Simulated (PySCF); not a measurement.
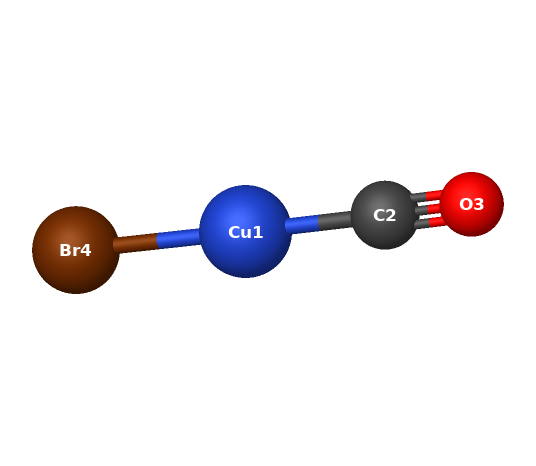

The species is neutral and a spin singlet. The geometry was computed by an optimisation with PBE0-D3(BJ)/def2-SVP. No frequency run is at hand to confirm it as a minimum. Method: delta-SCF UKS SCAN, pcX-2 on the ionised atom (unc-x2c-TZVPall on a metal), pcseg-1 elsewhere, spin-free X2C (PySCF 2.14.0).

Give the core-electron binding energies (to vacuum; p and d levels without spin–orbit splitting) of Cu1 2p, C2 1s, O3 1s.

| atom | level | binding energy (eV) |
| --- | --- | --- |
| Cu1 | 2p | 946.9 |
| C2 | 1s | 294.9 |
| O3 | 1s | 541.5 |

The PySCF run behind this (4 atoms in its input) took 11 s of wall time on one thread (processor not recorded).
